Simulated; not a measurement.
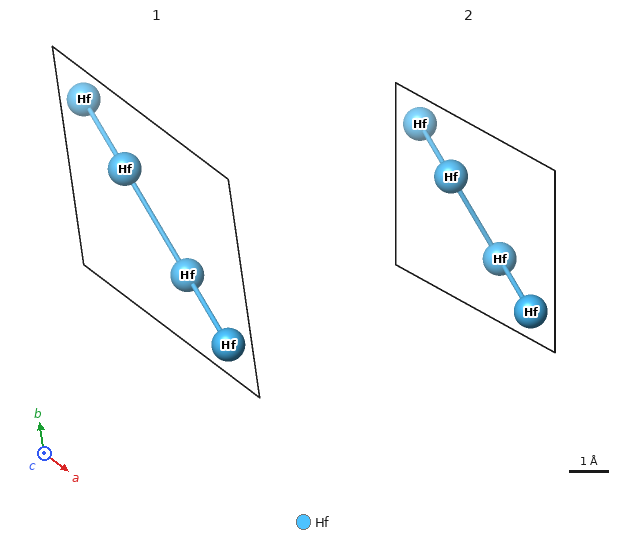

Two geometries of solid Hf (built on the alpha-gallium_64 type) (coarse preliminary run), drawn at one scale. One is the start of a relaxation, the other its converged end. A ball-and-stick model of the cell of the calculation, seen along the c axis.

Method: DFT PBE, scalar-relativistic, plane waves, PAW. Settings: plane-wave cutoff 420 eV; k-point mesh 4 × 4 × 4; occupations gaussian; smearing width 0.1 eV; no spin polarisation; cell and atoms relaxed; force threshold 0.04 eV/Å; at most 70 steps.

**Which of the two is the end point?**

Structure 1 is the relaxed one. Case: alpha-gallium type (Cmce, No. 64). The largest moves relative to the cell, 0.34 Å, are those of Hf atoms. Cell: a = b 4.723 → 5.725 Å (+21.2 %), c 4.806 → 4.272 Å (−11.1 %), γ 118.9° → 135.3°. Volume +5.0 %. Among the contacts that change: Hf–Hf 3.966 → 3.050 Å, Hf–Hf 2.593 → 3.199 Å, Hf–Hf 2.912 → 3.051 Å, Hf–Hf 2.879 → 2.992 Å. New bonds form: Hf–Hf (3.97 → 3.05 Å). The space group (tolerance 0.01 Å) goes from Cmce (No. 64) to Fmmm (No. 69). Over 10 accepted moves (12 points after the start) the energy falls by 1044 meV per atom. Largest force component: 1 eV/Å at the start, 0.0073 eV/Å at the end. Pressure: 11.17 GPa at the start and −0.09 GPa at the end. At 2 points the geometry stayed and the basis and grid were re-selected for the new cell (energy shift of 25.1 meV per atom at most each time). The run took of the order of 90 core-seconds on a shared host.
